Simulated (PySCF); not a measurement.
**C5H9F (SMILES C/C=C(\F)CC): density, localisation and related maps**

```json
{"atom": "C", "x (Å)": "2.1653", "y (Å)": "0.2749", "z (Å)": "0.4346"}
{"atom": "C", "x (Å)": "0.8528", "y (Å)": "-0.3372", "z (Å)": "0.6515"}
{"atom": "C", "x (Å)": "-0.0544", "y (Å)": "-0.3811", "z (Å)": "-0.3094"}
{"atom": "F", "x (Å)": "0.1747", "y (Å)": "0.1469", "z (Å)": "-1.5654"}
{"atom": "C", "x (Å)": "-1.4698", "y (Å)": "-0.8620", "z (Å)": "-0.0362"}
{"atom": "C", "x (Å)": "-2.3765", "y (Å)": "0.2740", "z (Å)": "-0.4936"}
{"atom": "H", "x (Å)": "2.2163", "y (Å)": "0.7152", "z (Å)": "-0.5830"}
{"atom": "H", "x (Å)": "2.9552", "y (Å)": "-0.4452", "z (Å)": "0.5127"}
{"atom": "H", "x (Å)": "2.3680", "y (Å)": "0.9759", "z (Å)": "1.2745"}
{"atom": "H", "x (Å)": "0.7437", "y (Å)": "-0.7255", "z (Å)": "1.6624"}
{"atom": "H", "x (Å)": "-1.5304", "y (Å)": "-1.1367", "z (Å)": "1.0471"}
{"atom": "H", "x (Å)": "-1.7262", "y (Å)": "-1.7056", "z (Å)": "-0.6594"}
{"atom": "H", "x (Å)": "-3.3507", "y (Å)": "0.3159", "z (Å)": "-0.0518"}
{"atom": "H", "x (Å)": "-1.7719", "y (Å)": "1.1655", "z (Å)": "-0.3072"}
{"atom": "H", "x (Å)": "-2.4650", "y (Å)": "0.3729", "z (Å)": "-1.5519"}
```

Geometry: GFN2-xTB, MD frame at 250 fs, 300 K.

Method: PBE0/pcSseg-1, SCF density, gas phase, non-relativistic in PySCF 2.14.0.

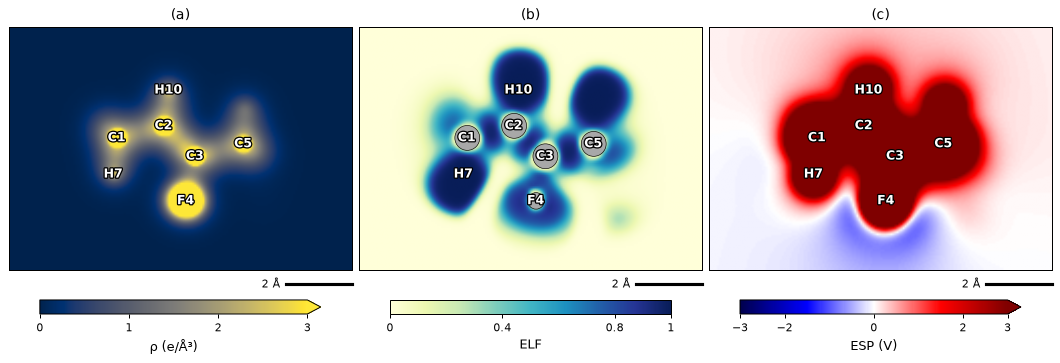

Figure 1. (a) electron density; (b) ELF; (c) molecular electrostatic potential on the plane of atoms C3, C2 and H10. Grey discs cover the atomic cores in the ELF map.

What do the fields say about this system?

- The plane passes through C, F and H nuclei.
- C–C (1.32 Å): the density is about 2.4 e/Å³ at the midpoint; the ELF peaks at about 0.90 between the atoms: a short, multiple covalent bond.
- C–F (1.38 Å): ρ is about 2.1 e/Å³ halfway, with its minimum of 1.6 e/Å³ about 0.5 Å from C; the ELF peaks at about 0.85 between the atoms, as expected for a shared but strongly polarised pair.
- C–H (1.09 Å): ρ is about 2 e/Å³ halfway; the ELF climbs to about 1 towards the hydrogen, as it does in any bond to H; a covalent bond by its length.
- C–C (1.46 Å): the density is about 1.8 e/Å³ at the midpoint; the ELF peaks at about 0.95 between the atoms; a shared electron pair.
- C–C (1.52 Å): the density is about 1.7 e/Å³ at the midpoint; the ELF peaks at about 0.95 between the atoms (localised, covalent bonding).
- The ELF also peaks beside F4, away from the bonds: lone-pair regions.
- In this plane, outside the dense part of the molecule, the potential is most negative (−0.9 V) near F4.

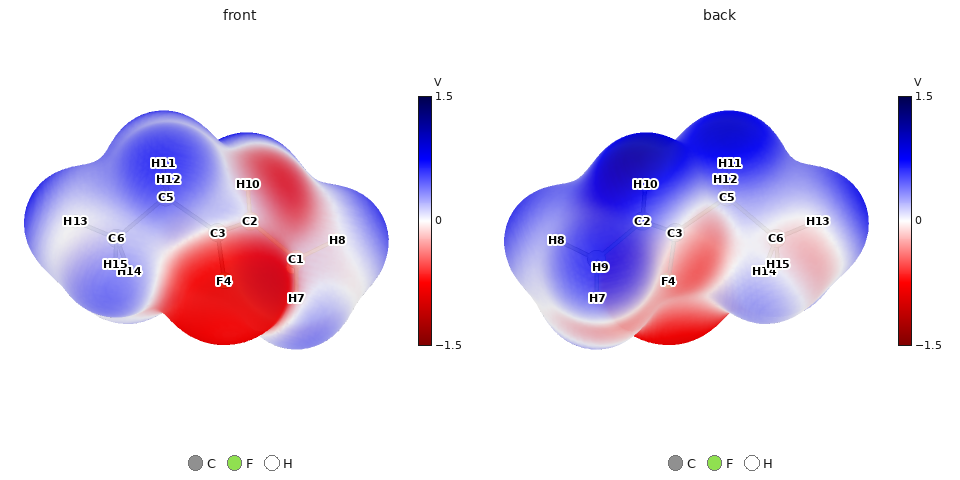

Figure 2. The molecular electrostatic potential painted on the density surface at 0.002 e/bohr³, seen from the front and from behind; the colour scale runs from red (negative) to blue (positive).

Which sites attract a positive test charge, and which a negative one?

A positive charge is drawn to the negative regions and a negative charge to the positive ones. The most negative region (about −0.9 V) lies over F4, the most positive (about +1.0 V) over H10.

What dipole moment does the calculation give?

Its dipole moment is 1.48 D.

The PBE0/pcSseg-1 NMR shielding run behind this (15 atoms in its input) took 27 s on one thread (processor not recorded).
